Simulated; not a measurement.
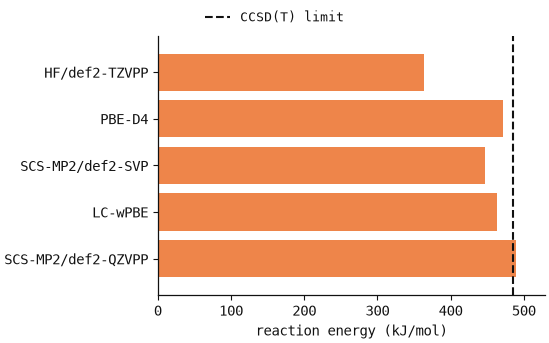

Electronic reaction energy of CH₄Cl₂Si (C[SiH](Cl)Cl) → Cl ([Cl]) [doublet] + CH₄ClSi (C[SiH]Cl) [doublet] (SMILES in brackets) at several levels (functionals in def2-TZVPP unless a basis is named), isolated molecules at PBE0-D4 triple-zeta geometries, minima by their frequencies, no zero-point or thermal terms. The line is frozen-core CCSD(T) at the basis limit (MP2 extrapolated from triple and quadruple zeta, plus CCSD(T) less MP2 in a smaller set). No dispersion term is added to LC-wPBE. The distance of SCS-MP2/def2-SVP and SCS-MP2/def2-QZVPP to the limit includes basis error. The limit lies 18.5 kJ/mol from CCSD(T)/def2-TZVPP, so the line itself is uncertain by a part of that.

Question: What range do the values span, the line included?

Answer: From 363.5 kJ/mol (HF/def2-TZVPP) to 489.8 kJ/mol (SCS-MP2/def2-QZVPP).

Question: Which level comes closest to the line (CCSD(T) limit), and which misses most?

Answer: Closest SCS-MP2/def2-QZVPP (489.8 kJ/mol), against 485.7 kJ/mol; farthest HF/def2-TZVPP (363.5 kJ/mol).
